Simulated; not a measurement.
# Which metal contacts Sb2Se3 quintuple layer? The Schottky-Mott estimate

If a metal and one layer of Sb2Se3 (symmetric quintuple form) lined up by their vacuum levels alone, the barrier for electrons would be the work function less the affinity, and that for holes the ionisation energy less the work function. What does that give for common contact metals?

**Method.** Plane waves with PAW datasets (the program's set soft_2), PBE. Layers: cell and atoms relaxed with a dispersion term, band edges read against the vacuum level. Here the gap is 0.60 eV, the ionisation energy 5.41 eV and the affinity 4.81 eV. Metals: relaxed slabs of 7 layers at the tabulated experimental lattice constant, Fermi-Dirac smearing of 0.1 eV, Ni with spin. Labels allow 0.1 eV either way.

The runs side by side:

| metal | work function (eV) | barrier for electrons (eV) | barrier for holes (eV) | by the rule |
| --- | --- | --- | --- | --- |
| Sc(0001) | 3.59 | −1.22 | 1.82 | no barrier for electrons |
| Al(111) | 4.03 | −0.78 | 1.38 | no barrier for electrons |
| Hf(0001) | 4.33 | −0.48 | 1.08 | no barrier for electrons |
| Ti(0001) | 4.37 | −0.44 | 1.04 | no barrier for electrons |
| Ag(111) | 4.49 | −0.32 | 0.92 | no barrier for electrons |
| Mo(110) | 4.56 | −0.25 | 0.85 | no barrier for electrons |
| Cu(111) | 4.82 | 0.01 | 0.59 | at the conduction edge |
| W(110) | 4.84 | 0.03 | 0.57 | at the conduction edge |
| Ru(0001) | 5.01 | 0.20 | 0.40 | favours electrons |
| Ni(111) | 5.06 | 0.25 | 0.35 | mid-gap |
| Pd(111) | 5.24 | 0.43 | 0.17 | favours holes |
| Au(111) | 5.27 | 0.46 | 0.14 | favours holes |
| Pt(111) | 5.71 | 0.90 | −0.30 | no barrier for holes |

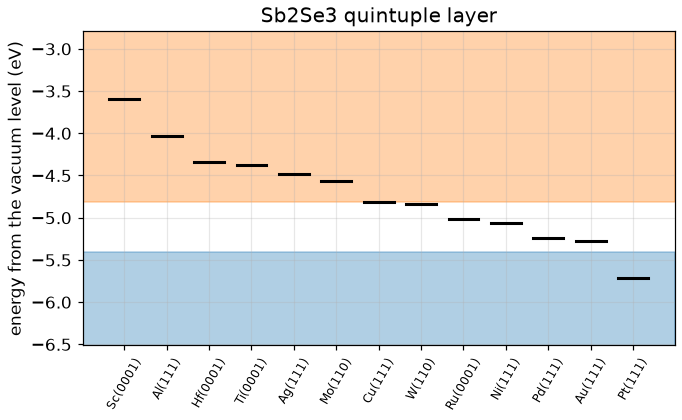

Fermi levels of the metals (black) against the layer's valence band (blue) and conduction band (orange).

What this shows: By the rule the Fermi level lies over the conduction edge for 6, inside the gap for 6 and under the valence edge for 1 of the 13 metals. The middle of the gap lies 5.11 eV under the vacuum level: metals with a smaller work function favour electrons, those with a larger one holes. Worked for Cu(111): 4.82 − 4.81 = 0.01 eV and 5.41 − 4.82 = 0.59 eV, which add up to the gap, 0.60 eV.

Caveats: This is the limit without any interaction. A real contact lowers the metal's work function by compressing its electron tail, moves charge and can pin the Fermi level, so barriers at bonded contacts depend far less on the metal; van der Waals contacts come nearer to the rule. The layer is built from a prototype, and its stability was not tested. PBE gaps usually lie under quasiparticle gaps, which makes the two barriers together too small, and a missing barrier can be an artefact of that. Spin-orbit coupling is left out. The table is a selection: not every member that was run is listed.

Measured cost of this study's runs, whether or not they are used above, on shared hosts:

| run | level | formula | atoms | k-mesh | cutoff | hardware | runs | wall time |
| --- | --- | --- | --- | --- | --- | --- | --- | --- |
| cell relaxation | PBE-D3(BJ) | Sb2Se3 | 5 | 12×12×1 | 420 eV | 2 threads of Arm Neoverse V2 | 1 | 87 s |
| SCF, bands and DOS | PBE-D3(BJ) | Sb2Se3 | 5 | 12×12×1 | 420 eV | 2 threads of Arm Neoverse V2 | 1 | 34 s |
| SCF and bands | PBE-D3(BJ) | Sb2Se3 | 5 | 12×12×1 | 420 eV | 2 threads of Arm Neoverse V2 | 2 | 37 s each |
| SCF | PBE | Sc | 7 | 14×14×1 | 420 eV to 1350 eV | 2 threads of Intel Xeon 6975P-C (Granite Rapids) | 3 | 40 s to 3.2 min each |
| SCF | LDA | Sc | 7 | 14×14×1 | 420 eV to 1061.2 eV | 2 threads of Intel Xeon 6975P-C (Granite Rapids) | 2 | 42 s to 3.1 min each |
| SCF | PBEsol | Sc | 7 | 14×14×1 | 420 eV | 2 threads of Intel Xeon 6975P-C (Granite Rapids) | 1 | 42 s |
| SCF | RPBE | Sc | 7 | 14×14×1 | 420 eV | 2 threads of Intel Xeon 6975P-C (Granite Rapids) | 1 | 43 s |
| SCF | r2SCAN | Sc | 7 | 14×14×1 | 500 eV | 2 threads of Intel Xeon 6975P-C (Granite Rapids) | 1 | 67 s |
| relaxation of atoms | PBE | Sc | 7 | 14×14×1 | 420 eV | 2 threads of Intel Xeon 6975P-C (Granite Rapids) | 1 | 50 s |
| SCF | PBE | Al | 7 | 16×16×1 | 420 eV to 570 eV | 2 threads of Arm Neoverse V2 | 3 | 8.6 to 12 s each |
| SCF | LDA | Al | 7 | 16×16×1 | 420 eV to 598.7 eV | 2 threads of Arm Neoverse V2 | 2 | 8.1 to 12 s each |
| SCF | PBEsol | Al | 7 | 16×16×1 | 420 eV | 2 threads of Arm Neoverse V2 | 1 | 7.6 s |
| SCF | RPBE | Al | 7 | 16×16×1 | 420 eV | 2 threads of Arm Neoverse V2 | 1 | 7.6 s |
| SCF | r2SCAN | Al | 7 | 16×16×1 | 500 eV | 2 threads of Arm Neoverse V2 | 1 | 16 s |
| relaxation of atoms | PBE | Al | 7 | 16×16×1 | 420 eV | 2 threads of Arm Neoverse V2 | 1 | 13 s |
| SCF | PBE | Hf | 7 | 15×15×1 | 420 eV to 1230 eV | 4 threads of Intel Xeon 6975P-C (Granite Rapids) | 3 | 51 s to 2.9 min each |
| SCF | LDA | Hf | 7 | 15×15×1 | 420 eV to 789.1 eV | 4 threads of Intel Xeon 6975P-C (Granite Rapids) | 2 | 45 to 48 s each |
| SCF | PBEsol | Hf | 7 | 15×15×1 | 420 eV | 4 threads of Intel Xeon 6975P-C (Granite Rapids) | 1 | 49 s |
| SCF | RPBE | Hf | 7 | 15×15×1 | 420 eV | 4 threads of Intel Xeon 6975P-C (Granite Rapids) | 1 | 49 s |
| SCF | r2SCAN | Hf | 7 | 15×15×1 | 500 eV | 4 threads of Intel Xeon 6975P-C (Granite Rapids) | 1 | 85 s |
| relaxation of atoms | PBE | Hf | 7 | 15×15×1 | 420 eV | 4 threads of Intel Xeon 6975P-C (Granite Rapids) | 1 | 2.8 min |
| SCF | PBE, spin-orbit | Hf | 7 | 15×15×1 | 420 eV | 4 threads of Intel Xeon 6975P-C (Granite Rapids) | 1 | 5.3 min |
| SCF | PBE | Ti | 7 | 16×16×1 | 420 eV to 1230 eV | 2 threads of Arm Neoverse N1 | 3 | 63 s to 7.6 min each |
| SCF | LDA | Ti | 7 | 16×16×1 | 420 eV to 1142.9 eV | 2 threads of Arm Neoverse N1 | 2 | 63 s to 6.5 min each |
| SCF | PBEsol | Ti | 7 | 16×16×1 | 420 eV | 2 threads of Arm Neoverse N1 | 1 | 62 s |
| SCF | RPBE | Ti | 7 | 16×16×1 | 420 eV | 2 threads of Arm Neoverse N1 | 1 | 60 s |
| SCF | r2SCAN | Ti | 7 | 16×16×1 | 500 eV | 2 threads of Arm Neoverse N1 | 1 | 2.1 min |
| relaxation of atoms | PBE | Ti | 7 | 16×16×1 | 420 eV | 2 threads of Arm Neoverse N1 | 1 | 3.1 min |
| SCF | PBE | various | 7 | 16×16×1 to 18×18×1 | 420 eV to 1800 eV | 4 threads of Arm Neoverse N1 | 24 | 37 s to 23 min each |
| SCF | LDA | various | 7 | 16×16×1 to 18×18×1 | 420 eV to 1251.7 eV | 4 threads of Arm Neoverse N1 | 16 | 36 s to 5.9 min each |
| SCF | PBEsol | various | 7 | 16×16×1 to 18×18×1 | 420 eV | 4 threads of Arm Neoverse N1 | 8 | 37 s to 1.7 min each |
| SCF | RPBE | various | 7 | 16×16×1 to 18×18×1 | 420 eV | 4 threads of Arm Neoverse N1 | 8 | 36 s to 1.7 min each |
| SCF | r2SCAN | various | 7 | 16×16×1 to 18×18×1 | 500 eV | 4 threads of Arm Neoverse N1 | 8 | 73 s to 3.1 min each |
| relaxation of atoms | PBE | various | 7 | 16×16×1 to 18×18×1 | 420 eV | 4 threads of Arm Neoverse N1 | 8 | 82 s to 4.4 min each |
| SCF | PBE, spin-orbit | various | 7 | 16×16×1 to 17×17×1 | 420 eV | 4 threads of Arm Neoverse N1 | 7 | 4.8 to 13 min each |
| SCF | PBE, spin-polarised | Ni | 7 | 19×19×1 | 420 eV to 1400 eV | 4 threads of Arm Neoverse N1 | 2 | 2.9 to 15 min each |
| SCF | LDA, spin-polarised | Ni | 7 | 19×19×1 | 420 eV to 1333.4 eV | 4 threads of Arm Neoverse N1 | 2 | 3.7 to 14 min each |
| SCF | PBEsol, spin-polarised | Ni | 7 | 19×19×1 | 420 eV | 4 threads of Arm Neoverse N1 | 1 | 2.9 min |
| SCF | RPBE, spin-polarised | Ni | 7 | 19×19×1 | 420 eV | 4 threads of Arm Neoverse N1 | 1 | 2.8 min |
| SCF | r2SCAN, spin-polarised | Ni | 7 | 19×19×1 | 500 eV | 4 threads of Arm Neoverse N1 | 1 | 34 min |
| relaxation of atoms | PBE, spin-polarised | Ni | 7 | 19×19×1 | 420 eV | 4 threads of Arm Neoverse N1 | 1 | 4.9 min |
